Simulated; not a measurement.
# Molecular dynamics, with input and output: GeH3ClF2 (part 1 of 3)

GeH3ClF2, computed with RHF/def2-SVP.

It belongs to a series of runs on one base structure; here: dynamics from the highest image of the converged band. Figures and captions count atoms from 1; the log counts them from 0 in places.

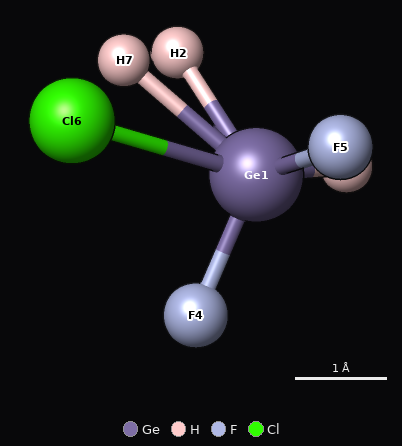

*The input geometry (ball-and-stick view, seen at an oblique angle; atoms are numbered from 1 in the order of the input). Sticks mark near contacts.*

Bond lengths as drawn: Cl–Ge 2.53 Å, F–Ge 1.70 Å and Ge–H 1.52 to 1.93 Å.

**The input**
```yaml
crystal:
  periodic: [false, false, false]
  atoms:
    - { symbol: Ge, position_ang: [-0.171925, 2.0e-06, -0.003348] }
    - { symbol: H, position_ang: [-0.009551, 1.0e-06, 1.751483] }
    - { symbol: H, position_ang: [1.343164, 0.0, -0.092905] }
    - { symbol: F, position_ang: [-0.628891, 1.449227, -0.760025] }
    - { symbol: F, position_ang: [-0.62889, -1.449229, -0.760028] }
    - { symbol: Cl, position_ang: [-2.451191, 0.0, 1.098574] }
    - { symbol: H, position_ang: [-0.945416, 0.0, 1.768251] }
basis:
  gaussian: { orbitals: def2-SVP }
hamiltonian:
  xc: hf
md:
  timestep: 0.5
  n_steps: 200
  ensemble: nve
  temperature: 300.0
  initial_velocities: maxwell_boltzmann
  seed: 2977
```

Run as:
```bash
dft run input.yaml --threads 1 --pin off --max-ram 2048MiB --backend cpu --events-out ev --progress --plain --runs-dir out
```

**The program's output**
```
Engine: dft, aarch64-unknown-linux-gnu
Functional definition: HF
  exchange = exact_x
  correlation = 0
951 factors; integrals over basis functions are off by at most 4.5e-4 eV
mean field evaluation 1: about -74416.9115 eV, gradient 3.8e1 eV
mean field evaluation 2: about -74416.9530 eV, gradient 3.9e1 eV
mean field evaluation 4: about -74420.0129 eV, gradient 2.2e0 eV
mean field evaluation 8: about -74420.0376 eV, gradient 2.3e-4 eV
mean field -74420.03759873 eV, -2734.8859380400 hartree, gradient 1.6e-5 eV, S^2 0.000000; 0 other end points of the search recorded, 0 dependent functions left out
the calculation of the forces begins
reference -74420.03759873 eV, -2734.8859380400 hartree; 35, 35 occupied and 58, 58 virtual orbitals, 951 factors
md step     0: t =     0.00 fs  T =   300.0 K  F+E_penalty+E_count = -74420.03759873 eV  E_kin = 0.193890 eV  conserved = -74419.84370873 eV  (37 SCF iters)
these checks for a lower state are left out or cut short: starts, cluster_reference, orbital_swaps, neighbouring_geometries, increment
951 factors; integrals over basis functions are off by at most 4.7e-4 eV
mean field evaluation 16: about -74420.0359 eV, gradient 3.0e-4 eV
mean field -74420.03586676 eV, -2734.8858743915 hartree, gradient 4.5e-5 eV, S^2 0.000000; 0 other end points of the search recorded, 0 dependent functions left out
the calculation of the forces begins
reference -74420.03586676 eV, -2734.8858743915 hartree; 35, 35 occupied and 58, 58 virtual orbitals, 951 factors
md step     1: t =     0.50 fs  T =   297.3 K  F+E_penalty+E_count = -74420.03586676 eV  E_kin = 0.192160 eV  conserved = -74419.84370684 eV  (38 SCF iters)
[... from here on the SCF iterations and repeated set-up lines of each step are left out, up to the last step ...]
md step     2: t =     1.00 fs  T =   289.2 K  F+E_penalty+E_count = -74420.03059889 eV  E_kin = 0.186914 eV  conserved = -74419.84368443 eV  (37 SCF iters)
md step     3: t =     1.50 fs  T =   276.2 K  F+E_penalty+E_count = -74420.02218009 eV  E_kin = 0.178536 eV  conserved = -74419.84364405 eV  (37 SCF iters)
md step     4: t =     2.00 fs  T =   259.5 K  F+E_penalty+E_count = -74420.01127884 eV  E_kin = 0.167688 eV  conserved = -74419.84359071 eV  (36 SCF iters)
md step     5: t =     2.50 fs  T =   240.2 K  F+E_penalty+E_count = -74419.99876871 eV  E_kin = 0.155238 eV  conserved = -74419.84353062 eV  (36 SCF iters)
md step     6: t =     3.00 fs  T =   219.9 K  F+E_penalty+E_count = -74419.98562372 eV  E_kin = 0.142152 eV  conserved = -74419.84347151 eV  (37 SCF iters)
md step     7: t =     3.50 fs  T =   200.2 K  F+E_penalty+E_count = -74419.97280061 eV  E_kin = 0.129381 eV  conserved = -74419.84341972 eV  (37 SCF iters)
md step     8: t =     4.00 fs  T =   182.2 K  F+E_penalty+E_count = -74419.96113471 eV  E_kin = 0.117754 eV  conserved = -74419.84338048 eV  (37 SCF iters)
md step     9: t =     4.50 fs  T =   167.0 K  F+E_penalty+E_count = -74419.95126077 eV  E_kin = 0.107905 eV  conserved = -74419.84335617 eV  (37 SCF iters)
md step    10: t =     5.00 fs  T =   155.1 K  F+E_penalty+E_count = -74419.94357272 eV  E_kin = 0.100226 eV  conserved = -74419.84334713 eV  (37 SCF iters)
md step    11: t =     5.50 fs  T =   146.8 K  F+E_penalty+E_count = -74419.93822027 eV  E_kin = 0.094869 eV  conserved = -74419.84335147 eV  (37 SCF iters)
md step    12: t =     6.00 fs  T =   142.0 K  F+E_penalty+E_count = -74419.93513852 eV  E_kin = 0.091773 eV  conserved = -74419.84336587 eV  (37 SCF iters)
md step    13: t =     6.50 fs  T =   140.4 K  F+E_penalty+E_count = -74419.93409975 eV  E_kin = 0.090714 eV  conserved = -74419.84338622 eV  (37 SCF iters)
md step    14: t =     7.00 fs  T =   141.4 K  F+E_penalty+E_count = -74419.93477677 eV  E_kin = 0.091368 eV  conserved = -74419.84340910 eV  (37 SCF iters)
md step    15: t =     7.50 fs  T =   144.5 K  F+E_penalty+E_count = -74419.93680387 eV  E_kin = 0.093373 eV  conserved = -74419.84343086 eV  (37 SCF iters)
md step    16: t =     8.00 fs  T =   149.1 K  F+E_penalty+E_count = -74419.93983089 eV  E_kin = 0.096382 eV  conserved = -74419.84344924 eV  (37 SCF iters)
md step    17: t =     8.50 fs  T =   154.9 K  F+E_penalty+E_count = -74419.94355955 eV  E_kin = 0.100097 eV  conserved = -74419.84346299 eV  (37 SCF iters)
md step    18: t =     9.00 fs  T =   161.4 K  F+E_penalty+E_count = -74419.94776147 eV  E_kin = 0.104289 eV  conserved = -74419.84347214 eV  (37 SCF iters)
md step    19: t =     9.50 fs  T =   168.3 K  F+E_penalty+E_count = -74419.95227752 eV  E_kin = 0.108800 eV  conserved = -74419.84347787 eV  (37 SCF iters)
md step    20: t =    10.00 fs  T =   175.6 K  F+E_penalty+E_count = -74419.95700168 eV  E_kin = 0.113520 eV  conserved = -74419.84348137 eV  (36 SCF iters)
md step    21: t =    10.50 fs  T =   183.2 K  F+E_penalty+E_count = -74419.96185910 eV  E_kin = 0.118374 eV  conserved = -74419.84348486 eV  (37 SCF iters)
md step    22: t =    11.00 fs  T =   190.8 K  F+E_penalty+E_count = -74419.96678021 eV  E_kin = 0.123291 eV  conserved = -74419.84348895 eV  (37 SCF iters)
md step    23: t =    11.50 fs  T =   198.3 K  F+E_penalty+E_count = -74419.97168638 eV  E_kin = 0.128192 eV  conserved = -74419.84349393 eV  (37 SCF iters)
md step    24: t =    12.00 fs  T =   205.8 K  F+E_penalty+E_count = -74419.97648685 eV  E_kin = 0.132988 eV  conserved = -74419.84349878 eV  (37 SCF iters)
md step    25: t =    12.50 fs  T =   212.9 K  F+E_penalty+E_count = -74419.98109472 eV  E_kin = 0.137593 eV  conserved = -74419.84350142 eV  (36 SCF iters)
md step    26: t =    13.00 fs  T =   219.7 K  F+E_penalty+E_count = -74419.98546148 eV  E_kin = 0.141962 eV  conserved = -74419.84349899 eV  (37 SCF iters)
md step    27: t =    13.50 fs  T =   226.1 K  F+E_penalty+E_count = -74419.98962622 eV  E_kin = 0.146139 eV  conserved = -74419.84348691 eV  (37 SCF iters)
md step    28: t =    14.00 fs  T =   232.6 K  F+E_penalty+E_count = -74419.99377809 eV  E_kin = 0.150317 eV  conserved = -74419.84346144 eV  (37 SCF iters)
md step    29: t =    14.50 fs  T =   239.7 K  F+E_penalty+E_count = -74419.99831756 eV  E_kin = 0.154899 eV  conserved = -74419.84341902 eV  (36 SCF iters)
md step    30: t =    15.00 fs  T =   248.4 K  F+E_penalty+E_count = -74420.00391221 eV  E_kin = 0.160555 eV  conserved = -74419.84335675 eV  (36 SCF iters)
md step    31: t =    15.50 fs  T =   260.4 K  F+E_penalty+E_count = -74420.01154117 eV  E_kin = 0.168269 eV  conserved = -74419.84327245 eV  (37 SCF iters)
md step    32: t =    16.00 fs  T =   277.5 K  F+E_penalty+E_count = -74420.02252897 eV  E_kin = 0.179364 eV  conserved = -74419.84316450 eV  (36 SCF iters)
md step    33: t =    16.50 fs  T =   302.6 K  F+E_penalty+E_count = -74420.03857530 eV  E_kin = 0.195544 eV  conserved = -74419.84303133 eV  (36 SCF iters)
md step    34: t =    17.00 fs  T =   338.7 K  F+E_penalty+E_count = -74420.06178681 eV  E_kin = 0.218915 eV  conserved = -74419.84287221 eV  (37 SCF iters)
md step    35: t =    17.50 fs  T =   389.9 K  F+E_penalty+E_count = -74420.09470073 eV  E_kin = 0.252009 eV  conserved = -74419.84269151 eV  (36 SCF iters)
md step    36: t =    18.00 fs  T =   460.7 K  F+E_penalty+E_count = -74420.14024369 eV  E_kin = 0.297737 eV  conserved = -74419.84250667 eV  (36 SCF iters)
md step    37: t =    18.50 fs  T =   555.7 K  F+E_penalty+E_count = -74420.20150054 eV  E_kin = 0.359136 eV  conserved = -74419.84236446 eV  (36 SCF iters)
md step    38: t =    19.00 fs  T =   678.8 K  F+E_penalty+E_count = -74420.28107105 eV  E_kin = 0.438714 eV  conserved = -74419.84235660 eV  (35 SCF iters)
md step    39: t =    19.50 fs  T =   831.1 K  F+E_penalty+E_count = -74420.37977784 eV  E_kin = 0.537151 eV  conserved = -74419.84262720 eV  (35 SCF iters)
md step    40: t =    20.00 fs  T =  1007.8 K  F+E_penalty+E_count = -74420.49466171 eV  E_kin = 0.651327 eV  conserved = -74419.84333505 eV  (34 SCF iters)
md step    41: t =    20.50 fs  T =  1194.9 K  F+E_penalty+E_count = -74420.61681763 eV  E_kin = 0.772271 eV  conserved = -74419.84454693 eV  (34 SCF iters)
md step    42: t =    21.00 fs  T =  1368.7 K  F+E_penalty+E_count = -74420.73063284 eV  E_kin = 0.884563 eV  conserved = -74419.84606948 eV  (34 SCF iters)
md step    43: t =    21.50 fs  T =  1500.0 K  F+E_penalty+E_count = -74420.81680251 eV  E_kin = 0.969470 eV  conserved = -74419.84733275 eV  (33 SCF iters)
md step    44: t =    22.00 fs  T =  1567.5 K  F+E_penalty+E_count = -74420.86061601 eV  E_kin = 1.013064 eV  conserved = -74419.84755163 eV  (33 SCF iters)
md step    45: t =    22.50 fs  T =  1572.9 K  F+E_penalty+E_count = -74420.86287672 eV  E_kin = 1.016557 eV  conserved = -74419.84631940 eV  (33 SCF iters)
md step    46: t =    23.00 fs  T =  1548.0 K  F+E_penalty+E_count = -74420.84476180 eV  E_kin = 1.000444 eV  conserved = -74419.84431804 eV  (33 SCF iters)
md step    47: t =    23.50 fs  T =  1538.4 K  F+E_penalty+E_count = -74420.83735595 eV  E_kin = 0.994261 eV  conserved = -74419.84309463 eV  (33 SCF iters)
md step    48: t =    24.00 fs  T =  1572.7 K  F+E_penalty+E_count = -74420.85996547 eV  E_kin = 1.016408 eV  conserved = -74419.84355755 eV  (33 SCF iters)
md step    49: t =    24.50 fs  T =  1644.3 K  F+E_penalty+E_count = -74420.90766731 eV  E_kin = 1.062683 eV  conserved = -74419.84498463 eV  (33 SCF iters)
md step    50: t =    25.00 fs  T =  1725.2 K  F+E_penalty+E_count = -74420.96102284 eV  E_kin = 1.114999 eV  conserved = -74419.84602416 eV  (33 SCF iters)
md step    51: t =    25.50 fs  T =  1792.8 K  F+E_penalty+E_count = -74421.00483380 eV  E_kin = 1.158673 eV  conserved = -74419.84616065 eV  (32 SCF iters)
md step    52: t =    26.00 fs  T =  1841.7 K  F+E_penalty+E_count = -74421.03610137 eV  E_kin = 1.190289 eV  conserved = -74419.84581261 eV  (32 SCF iters)
md step    53: t =    26.50 fs  T =  1877.5 K  F+E_penalty+E_count = -74421.05891965 eV  E_kin = 1.213400 eV  conserved = -74419.84551998 eV  (34 SCF iters)
md step    54: t =    27.00 fs  T =  1905.5 K  F+E_penalty+E_count = -74421.07695257 eV  E_kin = 1.231513 eV  conserved = -74419.84543923 eV  (35 SCF iters)
md step    55: t =    27.50 fs  T =  1927.1 K  F+E_penalty+E_count = -74421.09092974 eV  E_kin = 1.245511 eV  conserved = -74419.84541880 eV  (35 SCF iters)
md step    56: t =    28.00 fs  T =  1942.3 K  F+E_penalty+E_count = -74421.10059138 eV  E_kin = 1.255312 eV  conserved = -74419.84527970 eV  (35 SCF iters)
md step    57: t =    28.50 fs  T =  1953.1 K  F+E_penalty+E_count = -74421.10726716 eV  E_kin = 1.262295 eV  conserved = -74419.84497204 eV  (34 SCF iters)
md step    58: t =    29.00 fs  T =  1965.3 K  F+E_penalty+E_count = -74421.11471839 eV  E_kin = 1.270150 eV  conserved = -74419.84456791 eV  (35 SCF iters)
md step    59: t =    29.50 fs  T =  1986.6 K  F+E_penalty+E_count = -74421.12816014 eV  E_kin = 1.283965 eV  conserved = -74419.84419545 eV  (35 SCF iters)
md step    60: t =    30.00 fs  T =  2024.5 K  F+E_penalty+E_count = -74421.15238356 eV  E_kin = 1.308403 eV  conserved = -74419.84398034 eV  (35 SCF iters)
md step    61: t =    30.50 fs  T =  2082.3 K  F+E_penalty+E_count = -74421.18982955 eV  E_kin = 1.345802 eV  conserved = -74419.84402775 eV  (36 SCF iters)
md step    62: t =    31.00 fs  T =  2157.9 K  F+E_penalty+E_count = -74421.23902190 eV  E_kin = 1.394633 eV  conserved = -74419.84438869 eV  (34 SCF iters)
md step    63: t =    31.50 fs  T =  2241.5 K  F+E_penalty+E_count = -74421.29372120 eV  E_kin = 1.448664 eV  conserved = -74419.84505684 eV  (34 SCF iters)
md step    64: t =    32.00 fs  T =  2316.7 K  F+E_penalty+E_count = -74421.34319796 eV  E_kin = 1.497306 eV  conserved = -74419.84589148 eV  (34 SCF iters)
md step    65: t =    32.50 fs  T =  2364.3 K  F+E_penalty+E_count = -74421.37457364 eV  E_kin = 1.528025 eV  conserved = -74419.84654891 eV  (33 SCF iters)
md step    66: t =    33.00 fs  T =  2369.9 K  F+E_penalty+E_count = -74421.37814442 eV  E_kin = 1.531651 eV  conserved = -74419.84649307 eV  (33 SCF iters)
md step    67: t =    33.50 fs  T =  2336.3 K  F+E_penalty+E_count = -74421.35523215 eV  E_kin = 1.509968 eV  conserved = -74419.84526392 eV  (34 SCF iters)
md step    68: t =    34.00 fs  T =  2291.9 K  F+E_penalty+E_count = -74421.32433285 eV  E_kin = 1.481278 eV  conserved = -74419.84305476 eV  (33 SCF iters)
md step    69: t =    34.50 fs  T =  2284.4 K  F+E_penalty+E_count = -74421.31748787 eV  E_kin = 1.476406 eV  conserved = -74419.84108227 eV  (33 SCF iters)
md step    70: t =    35.00 fs  T =  2354.5 K  F+E_penalty+E_count = -74421.36259327 eV  E_kin = 1.521721 eV  conserved = -74419.84087225 eV  (33 SCF iters)
md step    71: t =    35.50 fs  T =  2505.7 K  F+E_penalty+E_count = -74421.46220331 eV  E_kin = 1.619426 eV  conserved = -74419.84277769 eV  (33 SCF iters)
md step    72: t =    36.00 fs  T =  2697.1 K  F+E_penalty+E_count = -74421.58870037 eV  E_kin = 1.743105 eV  conserved = -74419.84559491 eV  (33 SCF iters)
md step    73: t =    36.50 fs  T =  2867.3 K  F+E_penalty+E_count = -74421.70092308 eV  E_kin = 1.853111 eV  conserved = -74419.84781211 eV  (38 SCF iters)
md step    74: t =    37.00 fs  T =  2966.2 K  F+E_penalty+E_count = -74421.76581130 eV  E_kin = 1.917045 eV  conserved = -74419.84876660 eV  (37 SCF iters)
md step    75: t =    37.50 fs  T =  2971.4 K  F+E_penalty+E_count = -74421.76902346 eV  E_kin = 1.920444 eV  conserved = -74419.84857907 eV  (37 SCF iters)
md step    76: t =    38.00 fs  T =  2887.9 K  F+E_penalty+E_count = -74421.71407420 eV  E_kin = 1.866480 eV  conserved = -74419.84759448 eV  (37 SCF iters)
md step    77: t =    38.50 fs  T =  2740.9 K  F+E_penalty+E_count = -74421.61748590 eV  E_kin = 1.771430 eV  conserved = -74419.84605585 eV  (37 SCF iters)
md step    78: t =    39.00 fs  T =  2569.4 K  F+E_penalty+E_count = -74421.50474987 eV  E_kin = 1.660586 eV  conserved = -74419.84416424 eV  (38 SCF iters)
md step    79: t =    39.50 fs  T =  2420.5 K  F+E_penalty+E_count = -74421.40661556 eV  E_kin = 1.564345 eV  conserved = -74419.84227069 eV  (38 SCF iters)
md step    80: t =    40.00 fs  T =  2339.9 K  F+E_penalty+E_count = -74421.35322302 eV  E_kin = 1.512298 eV  conserved = -74419.84092486 eV  (38 SCF iters)
md step    81: t =    40.50 fs  T =  2359.6 K  F+E_penalty+E_count = -74421.36565839 eV  E_kin = 1.525022 eV  conserved = -74419.84063595 eV  (38 SCF iters)
md step    82: t =    41.00 fs  T =  2486.3 K  F+E_penalty+E_count = -74421.44840969 eV  E_kin = 1.606878 eV  conserved = -74419.84153183 eV  (35 SCF iters)
md step    83: t =    41.50 fs  T =  2698.8 K  F+E_penalty+E_count = -74421.58752845 eV  E_kin = 1.744234 eV  conserved = -74419.84329404 eV  (38 SCF iters)
md step    84: t =    42.00 fs  T =  2955.8 K  F+E_penalty+E_count = -74421.75561304 eV  E_kin = 1.910310 eV  conserved = -74419.84530351 eV  (38 SCF iters)
md step    85: t =    42.50 fs  T =  3208.0 K  F+E_penalty+E_count = -74421.92045276 eV  E_kin = 2.073313 eV  conserved = -74419.84713969 eV  (38 SCF iters)
md step    86: t =    43.00 fs  T =  3409.5 K  F+E_penalty+E_count = -74422.05212935 eV  E_kin = 2.203582 eV  conserved = -74419.84854742 eV  (37 SCF iters)
md step    87: t =    43.50 fs  T =  3525.2 K  F+E_penalty+E_count = -74422.12764203 eV  E_kin = 2.278341 eV  conserved = -74419.84930076 eV  (38 SCF iters)
md step    88: t =    44.00 fs  T =  3537.0 K  F+E_penalty+E_count = -74422.13502079 eV  E_kin = 2.285978 eV  conserved = -74419.84904326 eV  (37 SCF iters)
md step    89: t =    44.50 fs  T =  3452.9 K  F+E_penalty+E_count = -74422.07896438 eV  E_kin = 2.231610 eV  conserved = -74419.84735463 eV  (37 SCF iters)
md step    90: t =    45.00 fs  T =  3313.3 K  F+E_penalty+E_count = -74421.98582064 eV  E_kin = 2.141359 eV  conserved = -74419.84446115 eV  (37 SCF iters)
```

Run time: the run behind this (7 atoms in its input) took 8.1 min of wall time on one thread of Arm Neoverse V1, with a peak memory of 0.19 GiB. The host was shared, so the time is rough. The program was a development build.
